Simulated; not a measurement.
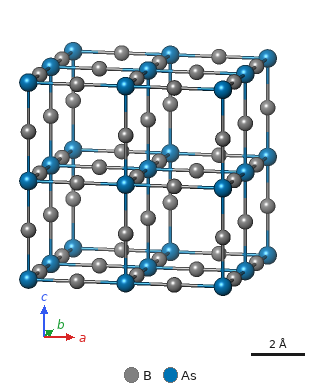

Starting structure of a crystal of B3As (a generated structure, set up in Pm-3m) (coarse preliminary run). Style: ball-and-stick. Shown: the cell of the calculation, repeated 2 × 2 × 2 with one cell outlined, slightly off an axis.

Computed with DFT PBE, scalar-relativistic, plane waves, PAW.

Input file:
```yaml
crystal:
  lattice:
    - [3.76514461, 0.0, 0.0]
    - [0.0, 3.76514461, 0.0]
    - [0.0, 0.0, 3.76514461]
  atoms:
    - { symbol: B, position: [0.5, 0.0, 0.0] }
    - { symbol: B, position: [0.0, 0.5, 0.0] }
    - { symbol: B, position: [0.0, 0.0, 0.5] }
    - { symbol: As, position: [0.0, 0.0, 0.0] }
basis:
  ecutwfc: 420
kpoints:
  mp_grid: { grid: [4, 4, 4] }
hamiltonian:
  xc: pbe
scf:
  occupations: { method: gaussian, width: 0.1 }
  lower_state_search: "off"
output:
  forces: true
  stress: true
  eigenvalues: true
relax:
  adjacent_minimum: "off"
  f_tol: 0.04
  max_steps: 70
  cell: { stress_tol: 0.4 }
```

Command:
```bash
dft run input.yaml --threads 1 --pin off --max-ram 2560MiB --backend cpu --events-out ev --progress --plain --runs-dir out
```

What does the optimiser find from here?

The atoms keep their places relative to the cell (all moves are under 0.005 Å). The volume changes by +33.1 %, with a = b = c 3.765 → 4.141 Å (+10.0 %). Among the contacts that change: B1–As4 1.883 → 2.071 Å. The space group stays Pm-3m (No. 221). The energy falls by 1.399 eV per cell of the calculation in 5 accepted moves (7 points after the start). All forces vanish by symmetry, so only the cell relaxes. The pressure goes from 34.79 to 0.02 GPa. The SCF was repeated twice at an unchanged geometry on a basis and grid sized afresh for the cell, which shifted the energy by 34.5 meV per cell of the calculation at most.

Final geometry:

```
CELL_PARAMETERS angstrom
4.14118 0.00000 0.00000
0.00000 4.14118 0.00000
0.00000 0.00000 4.14118
ATOMIC_POSITIONS crystal
B 0.50000 0.00000 0.00000
B 0.00000 0.50000 0.00000
B 0.00000 0.00000 0.50000
As 0.00000 0.00000 0.00000
```

After the run, drawn alike:

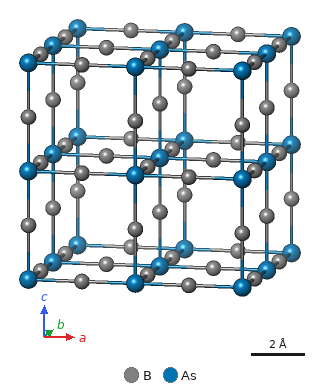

Limits of the set-up: the k-point mesh may be coarse for a cell with partly filled bands.

Cost: the PBE cell relaxation behind this (4 atoms in its input) needed 18 s of wall time on one thread of Intel Xeon at 2.5 GHz (Skylake/Cascade Lake), with a peak memory of 0.34 GiB. The host was shared, and the program was a development build.
